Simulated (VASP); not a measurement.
# Band-edge properties of CdBr2, part 2 of 8

The runs below take CdBr2 at its given cell and follow the band edges through several levels. The cell is generated by rule, not measured, and may not be a known phase.

VASP 6.6.1, plane waves and PAW; the level of theory is named at each step.

So far, least gap on mesh and path (eV): step 3 (bands on a dense mesh) 0.250.

### Step 4. Effective masses

Level of this step: PBE; plane waves and PAW (Cd, Br); invented cell (VASP).

Masses follow from the curvature at each edge; two step lengths test the parabola and the numerical noise.

The input, INCAR:

```
SYSTEM = CdBr2
PREC = Accurate
ENCUT = 400
EDIFF = 1E-08
NELM = 100
ISMEAR = 0
SIGMA = 0.02
LREAL = .FALSE.
ALGO = Normal
GGA = PE
NBANDS = 19
LORBIT = 11
LWAVE = .FALSE.
LCHARG = .FALSE.
KPAR = 4
```

The input, POSCAR:

```
CdBr2
1.0
    0.0000000000      3.4945900000      3.4945900000
    3.4945900000      0.0000000000      3.4945900000
    3.4945900000      3.4945900000      0.0000000000
Cd Br
1 2
Direct
    0.0000000000      0.0000000000      0.0000000000
    0.2500000000      0.2500000000      0.2500000000
    0.7500000000      0.7500000000      0.7500000000
```

The input, KPOINTS:

```
Automatic mesh
0
Gamma
8 8 8
0 0 0
```

The input, KPOINTS_OPT:

```
points round the band edges
26
Reciprocal
  0.5000000000   0.0000000000   0.5000000000 1
  0.0000000000   0.0000000000   0.0000000000 1
  0.5000000000  -0.0044494502   0.4955505498 1
  0.5000000000   0.0044494502   0.5044494502 1
  0.4955505498   0.0000000000   0.4955505498 1
  0.5044494502   0.0000000000   0.5044494502 1
  0.4955505498  -0.0044494502   0.5000000000 1
  0.5044494502   0.0044494502   0.5000000000 1
  0.5000000000  -0.0166854382   0.4833145618 1
  0.5000000000   0.0166854382   0.5166854382 1
  0.4833145618   0.0000000000   0.4833145618 1
  0.5166854382   0.0000000000   0.5166854382 1
  0.4833145618  -0.0166854382   0.5000000000 1
  0.5166854382   0.0166854382   0.5000000000 1
  0.0000000000  -0.0044494502  -0.0044494502 1
  0.0000000000   0.0044494502   0.0044494502 1
 -0.0044494502   0.0000000000  -0.0044494502 1
  0.0044494502   0.0000000000   0.0044494502 1
 -0.0044494502  -0.0044494502   0.0000000000 1
  0.0044494502   0.0044494502   0.0000000000 1
  0.0000000000  -0.0166854382  -0.0166854382 1
  0.0000000000   0.0166854382   0.0166854382 1
 -0.0166854382   0.0000000000  -0.0166854382 1
  0.0166854382   0.0000000000   0.0166854382 1
 -0.0166854382  -0.0166854382   0.0000000000 1
  0.0166854382   0.0166854382   0.0000000000 1
```

PAW data sets: Cd and Br (PBE family, release 64).

Started as:

```sh
$ mpirun -np 4 vasp_std
```

The log of the run:

```text
[... set-up lines as in an earlier step ...]
 entering main loop
       N       E                     dE             d eps       ncg     rms          rms(c)
[... 12 cycles as in an earlier step ...]
DAV:  13    -0.576683854207E+01    0.65677E-08   -0.13010E-06  1225   0.882E-03    0.207E-03
DAV:  14    -0.576683849743E+01    0.44636E-07   -0.14838E-07  1183   0.321E-03    0.272E-04
DAV:  15    -0.576683850743E+01   -0.99944E-08   -0.20871E-08  1171   0.120E-03
   1 F= -.57668385E+01 E0= -.57668385E+01  d E =-.396307E-14
 Start KPOINTS_OPT (optional k-point list driver)
k-point batch [1-26\26]
       N       E                     dE             ncg
DAV:   1     0.680539993296E+03   -0.91341E+04      988
DAV:   2    -0.318075285152E+04   -0.38613E+04     1265
DAV:   3    -0.342770410311E+04   -0.24695E+03     1069
DAV:   4    -0.343000910871E+04   -0.23050E+01     1199
DAV:   5    -0.343002209434E+04   -0.12986E-01     1103
DAV:   6    -0.343002222295E+04   -0.12860E-03     1242
DAV:   7    -0.343002222473E+04   -0.17823E-05     1139
DAV:   8    -0.343002222476E+04   -0.29128E-07     1168
DAV:   9    -0.343002222476E+04   -0.81172E-09      838
```

Wall time 24 s (4 MPI ranks of AMD EPYC 7R43, shared host); peak memory 0.7 GiB.

From OUTCAR (step 4):

```text
The static configuration has the point symmetry O_h .

 Found     29 irreducible k-points:

   NELECT =      26.0000    total number of electrons

 E-fermi :   0.8239

 k-point     1 :       0.0000    0.0000    0.0000
  band No.  band energies     occupation
    ...
      9      -1.3561      2.00000
     10      -1.3561      2.00000
     11      -0.1591      2.00000
     12      -0.1591      2.00000
     13      -0.1591      2.00000
     14       0.9763      0.00000
     15       5.4803      0.00000
     16       5.4803      0.00000
     17       5.4803      0.00000
     18       8.8673      0.00000
    ...

 k-point     2 :       0.1250    0.0000    0.0000
  band No.  band energies     occupation
    ...
      9      -1.3729      2.00000
     10      -1.3729      2.00000
     11      -0.7148      2.00000
     12      -0.2481      2.00000
     13      -0.2481      2.00000
     14       1.7600      0.00000
     15       5.5626      0.00000
     16       5.6957      0.00000
     17       5.6957      0.00000
     18       9.1126      0.00000
    ...

  Total        0.1045331      0.1045331      0.1045331      0.0000000     -0.0000000     -0.0000000
  in kB        1.9622113      1.9622113      1.9622113      0.0000000     -0.0000000     -0.0000000
  external PRESSURE =       1.9622113 kB  Pullay stress =       0.0000000 kB

 POSITION                                       TOTAL-FORCE (eV/Angst)
 -----------------------------------------------------------------------------------
      0.00000      0.00000      0.00000        -0.000000      0.000000      0.000000
      1.74730      1.74730      1.74730         0.000000     -0.000000     -0.000000
      5.24188      5.24188      5.24188        -0.000000      0.000000      0.000000
 -----------------------------------------------------------------------------------
    total drift:                                0.000000     -0.000000      0.000000

  FREE ENERGIE OF THE ION-ELECTRON SYSTEM (eV)
  ---------------------------------------------------
  free  energy   TOTEN  =        -5.7668385074 eV

  energy  without entropy=       -5.7668385074  energy(sigma->0) =       -5.76683851

[... 9 parts as in an earlier step ...]

[... 5 further parts left out ...]
```

This step gave:

```
SCF cycles           : 15
bands                : 19
irreducible k-points : 29
Fermi energy         : 0.8239 eV
pressure             : 0.1962 GPa
```

Central differences; holes have negative curvature. Effective masses along the Cartesian axes:

```csv
edge,band from the gap,direction,step (Å⁻¹),mass (electron masses)
VBM,-1,x,0.008,-18.57
VBM,-1,y,0.008,-0.4349
VBM,-1,z,0.008,-18.57
VBM,-1,x,0.03,-18.63
VBM,-1,y,0.03,-0.4358
VBM,-1,z,0.03,-18.63
CBM,1,x,0.008,0.1104
CBM,1,y,0.008,0.1104
CBM,1,z,0.008,0.1104
CBM,1,x,0.03,0.1137
CBM,1,y,0.03,0.1137
CBM,1,z,0.03,0.1137
```

The run ends at a pressure of 0.20 GPa.

### Step 5. Bands with spin-orbit coupling

This step: PBE, spin-orbit coupling; plane waves and PAW (Cd, Br); invented cell (VASP 6.6.1).

Spin-orbit coupling can split and shift the band edges, more so for heavy elements, so the bands are solved again with spinors.

The input, INCAR:

```
SYSTEM = CdBr2
PREC = Accurate
ENCUT = 400
EDIFF = 1E-06
NELM = 100
ISMEAR = 0
SIGMA = 0.02
LREAL = .FALSE.
ALGO = Normal
GGA = PE
LNONCOLLINEAR = .TRUE.
MAGMOM = 0 0 0 0 0 0 0 0 0
NBANDS = 38
GGA_COMPAT = .FALSE.
LASPH = .TRUE.
LSORBIT = .TRUE.
LORBIT = 11
LWAVE = .FALSE.
LCHARG = .FALSE.
KPAR = 4
ISIF = 2
```

POSCAR is that of step 4.

KPOINTS is that of step 4.

The input, KPOINTS_OPT:

```
Line mode
16
Line-mode
Reciprocal
  0.00000000   0.00000000   0.00000000 GAMMA
  0.50000000   0.00000000   0.50000000 X

  0.50000000   0.00000000   0.50000000 X
  0.50000000   0.25000000   0.75000000 W

  0.50000000   0.25000000   0.75000000 W
  0.37500000   0.37500000   0.75000000 K

  0.37500000   0.37500000   0.75000000 K
  0.00000000   0.00000000   0.00000000 GAMMA

  0.00000000   0.00000000   0.00000000 GAMMA
  0.50000000   0.50000000   0.50000000 L

  0.50000000   0.50000000   0.50000000 L
  0.62500000   0.25000000   0.62500000 U

  0.62500000   0.25000000   0.62500000 U
  0.50000000   0.25000000   0.75000000 W

  0.50000000   0.25000000   0.75000000 W
  0.50000000   0.50000000   0.50000000 L

  0.50000000   0.50000000   0.50000000 L
  0.37500000   0.37500000   0.75000000 K

  0.62500000   0.25000000   0.62500000 U
  0.50000000   0.00000000   0.50000000 X
```

Started as:

```sh
$ mpirun -np 4 vasp_ncl
```

The log of the run:

```text
[... set-up lines as in an earlier step ...]
 entering main loop
       N       E                     dE             d eps       ncg     rms          rms(c)
DAV:   1     0.162340712859E+03    0.16234E+03   -0.10462E+04  2252   0.989E+02
DAV:   2     0.503576992045E+01   -0.15730E+03   -0.14975E+03  2622   0.262E+02
DAV:   3    -0.647397433556E+01   -0.11510E+02   -0.11442E+02  2512   0.704E+01
DAV:   4    -0.657832502430E+01   -0.10435E+00   -0.10429E+00  2578   0.701E+00
DAV:   5    -0.657916195590E+01   -0.83693E-03   -0.83689E-03  2542   0.609E-01    0.608E+00
DAV:   6    -0.592358918782E+01    0.65557E+00   -0.77536E-01  2554   0.106E+01    0.488E+00
DAV:   7    -0.585648186386E+01    0.67107E-01   -0.29055E-01  2384   0.377E+00    0.228E+00
DAV:   8    -0.585447824771E+01    0.20036E-02   -0.31298E-02  2516   0.191E+00    0.857E-01
DAV:   9    -0.585417822007E+01    0.30003E-03   -0.89467E-04  2550   0.293E-01    0.276E-01
DAV:  10    -0.585435687179E+01   -0.17865E-03   -0.15922E-03  2322   0.369E-01    0.616E-02
DAV:  11    -0.585431845579E+01    0.38416E-04   -0.36552E-04  2372   0.244E-01    0.481E-02
DAV:  12    -0.585432395697E+01   -0.55012E-05   -0.21795E-05  2450   0.394E-02    0.763E-03
DAV:  13    -0.585432403663E+01   -0.79656E-07   -0.31023E-06  2542   0.997E-03
   1 F= -.58543240E+01 E0= -.58543240E+01  d E =-.468918E-11  mag=    -0.0000     0.0000    -0.0000
 Start KPOINTS_OPT (optional k-point list driver)
k-point batch [1-29\160]
       N       E                     dE             ncg
DAV:   1     0.836417475370E+03   -0.12275E+05     2204
DAV:   2    -0.360493982552E+04   -0.44414E+04     2624
DAV:   3    -0.391897733331E+04   -0.31404E+03     2500
DAV:   4    -0.392183626293E+04   -0.28589E+01     2602
DAV:   5    -0.392186252725E+04   -0.26264E-01     2560
DAV:   6    -0.392186296635E+04   -0.43910E-03     2584
DAV:   7    -0.392186297706E+04   -0.10707E-04     2494
DAV:   8    -0.392186297737E+04   -0.31915E-06     1868
[...]
k-point batch [146-160\160]
       N       E                     dE             ncg
DAV:   1     0.882843342642E+04   -0.94271E+04     1172
DAV:   2     0.652072224357E+04   -0.23077E+04     1366
DAV:   3     0.636114065969E+04   -0.15958E+03     1328
DAV:   4     0.635970442541E+04   -0.14362E+01     1408
DAV:   5     0.635969128556E+04   -0.13140E-01     1328
DAV:   6     0.635969106656E+04   -0.21900E-03     1392
DAV:   7     0.635969106165E+04   -0.49115E-05     1332
DAV:   8     0.635969106153E+04   -0.12016E-06     1024
```

Run time: 3.4 min. Hardware: 4 MPI ranks; peak memory 1.4 GiB; 13 min of CPU time.

OUTCAR, selected parts (step 5):

```text
   k-points           NKPTS =     29   k-points in BZ     NKDIM =     29   number of bands    NBANDS=     38

   NELECT =      26.0000    total number of electrons

 E-fermi :   0.9011

 k-point     1 :       0.0000    0.0000    0.0000
  band No.  band energies     occupation
    ...
     22      -0.5207      1.00000
     23       0.0135      1.00000
     24       0.0135      1.00000
     25       0.0135      1.00000
     26       0.0135      1.00000
     27       0.9795      0.00000
     28       0.9795      0.00000
     29       5.2812      0.00000
     30       5.2812      0.00000
     31       5.5737      0.00000
    ...

  Total        0.1187122      0.1187122      0.1187122     -0.0000000      0.0000000      0.0000000
  in kB        2.2283699      2.2283699      2.2283699     -0.0000000      0.0000000      0.0000000
  external PRESSURE =       2.2283699 kB  Pullay stress =       0.0000000 kB

 POSITION                                       TOTAL-FORCE (eV/Angst)
 -----------------------------------------------------------------------------------
      0.00000      0.00000      0.00000        -0.000000      0.000000     -0.000000
      1.74730      1.74730      1.74730         0.000000      0.000000      0.000000
      5.24188      5.24188      5.24188        -0.000000     -0.000000     -0.000000
 -----------------------------------------------------------------------------------
    total drift:                                0.000000     -0.000000     -0.000000

  FREE ENERGIE OF THE ION-ELECTRON SYSTEM (eV)
  ---------------------------------------------------
  free  energy   TOTEN  =        -5.8543240366 eV

  energy  without entropy=       -5.8543240366  energy(sigma->0) =       -5.85432404

 Spin-Orbit-Coupling matrix elements
 Ion:    1  E_soc:     -0.0490251
 Ion:    2  E_soc:     -0.0627149
 Ion:    3  E_soc:     -0.0627149

 magnetization (x)
# of ion       s       p       d       tot
------------------------------------------
    1       -0.000  -0.000   0.000  -0.000
    2       -0.000   0.000   0.000   0.000
    3       -0.000   0.000   0.000   0.000
--------------------------------------------------
tot         -0.000   0.000   0.000   0.000

 magnetization (y)
# of ion       s       p       d       tot
------------------------------------------
    1       -0.000   0.000  -0.000  -0.000
    2        0.000   0.000   0.000   0.000
    3        0.000   0.000   0.000   0.000
--------------------------------------------------
tot          0.000   0.000  -0.000   0.000

 magnetization (z)
# of ion       s       p       d       tot
------------------------------------------
    1        0.000   0.000   0.000   0.000
    2       -0.000   0.000   0.000  -0.000
    3       -0.000   0.000   0.000  -0.000
--------------------------------------------------
tot         -0.000   0.000   0.000  -0.000

[... 7 parts as in an earlier step ...]

[... 9 further parts left out ...]
```

LASPH is switched on together with spin-orbit coupling, so the change from the scalar run holds both.

Numbers from this step:

| Property | Result |
| --- | --- |
| SCF cycles | 13 |
| bands | 38 |
| free energy (TOTEN) | -5.854 eV |
| Fermi energy | 0.9011 eV |
| pressure | 0.2228 GPa |
| least gap on mesh and path | 0.2301 eV |
| least direct gap on mesh and path | 0.9660 eV |
| valence top at k | 0.5, 0.5, 0 |

The spin moment in the PAW sphere vanishes on all atoms.

On-site spin-orbit energy by atom:

```csv
atom,on-site spin-orbit energy (eV)
Cd1,-0.0490
Br2,-0.0627
Br3,-0.0627
```

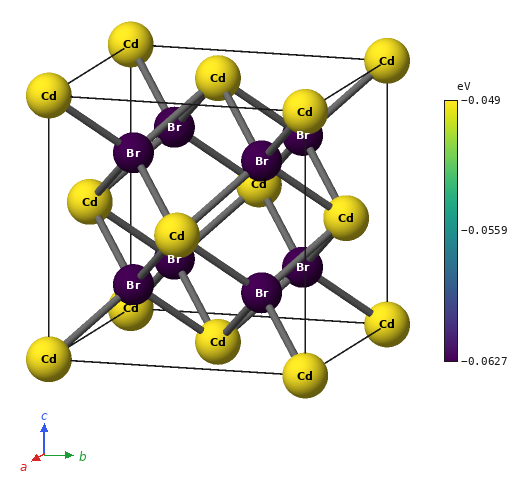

Atoms coloured by on-site spin-orbit energy. Some periodic images of atoms are drawn too.

Electronic bands along the path, in eV, zero at the valence-band top; v1 is the highest filled band, c1 the lowest empty one:

| point | v4 | v3 | v2 | v1 | c1 | c2 | c3 | c4 |
| --- | --- | --- | --- | --- | --- | --- | --- | --- |
| Γ | -0.74 | -0.74 | -0.74 | -0.74 | 0.23 | 0.23 | 4.53 | 4.53 |
| X | -0.02 | -0.02 | 0.00 | 0.00 | 1.85 | 1.85 | 5.11 | 5.11 |
| W | -0.17 | -0.17 | -0.03 | -0.03 | 2.42 | 2.42 | 6.34 | 6.34 |
| K | -0.52 | -0.52 | -0.08 | -0.08 | 2.33 | 2.33 | 6.24 | 6.24 |
| Γ | -0.74 | -0.74 | -0.74 | -0.74 | 0.23 | 0.23 | 4.53 | 4.53 |
| L | -1.66 | -1.66 | -1.40 | -1.40 | 2.89 | 2.89 | 6.62 | 6.62 |
| U | -0.52 | -0.52 | -0.08 | -0.08 | 2.33 | 2.33 | 6.24 | 6.24 |
| W | -0.17 | -0.17 | -0.03 | -0.03 | 2.42 | 2.42 | 6.34 | 6.34 |
| L | -1.66 | -1.66 | -1.40 | -1.40 | 2.89 | 2.89 | 6.62 | 6.62 |
| K | -0.52 | -0.52 | -0.08 | -0.08 | 2.33 | 2.33 | 6.24 | 6.24 |
| jump to U | -0.52 | -0.52 | -0.08 | -0.08 | 2.33 | 2.33 | 6.24 | 6.24 |
| X | -0.02 | -0.02 | 0.00 | 0.00 | 1.85 | 1.85 | 5.11 | 5.11 |

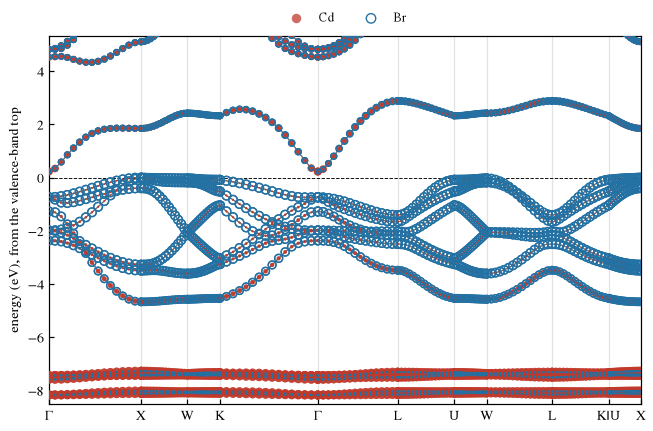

Electronic bands along the path; dots are coloured as in the legend, and their area grows with the weight.

(Part 2 of 8 ends here.)

[Lines on the potential files, build, host, timing and source positions are cut from VASP's logs without a mark.]

[Logs are printed without paths, hosts, clocks, repeated set-up lines and the standing remarks that a program may print on its own settings, such as how far it seeks lower states.]

[Hosts, paths, dates, database ids (printed as entryN), source tags and the programs' standing remarks are cut or masked in the printed files.]

[In band tables of VASP the shares of atoms and orbitals are scaled to a sum of 1 inside the atoms' spheres.]
